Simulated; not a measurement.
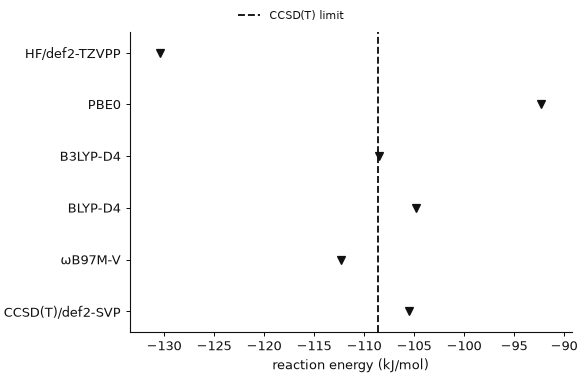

Electronic reaction energy of CH₈ClNSi₂ (NC[SiH2][SiH2]Cl) + C₂H₆O (CCO) → C₂H₇ClOSi (CCO[SiH2]Cl) + CH₇NSi (NC[SiH3]) (SMILES in brackets) at several levels (functionals in def2-TZVPP unless a basis is named), isolated molecules at PBE0-D4 triple-zeta geometries, minima by their frequencies, no zero-point or thermal terms. The line is frozen-core CCSD(T) at the basis limit (MP2 extrapolated from triple and quadruple zeta, plus CCSD(T) less MP2 in a smaller set). No dispersion term is added to PBE0. The distance of CCSD(T)/def2-SVP to the limit includes basis error.

Q: What range do the values span, the line included?

A: From −130.4 kJ/mol (HF/def2-TZVPP) to −92.3 kJ/mol (PBE0).

Q: What do zero-point energy and temperature add?

A: Zero-point change −4.3 kJ/mol; at 298.15 K and 1 bar the CCSD(T) limit plus thermal terms gives an enthalpy of reaction of −114.2 and a free energy of −112.7 kJ/mol (harmonic PBE0-D4 modes, ideal gas).

Note: one conformer of each flexible molecule.
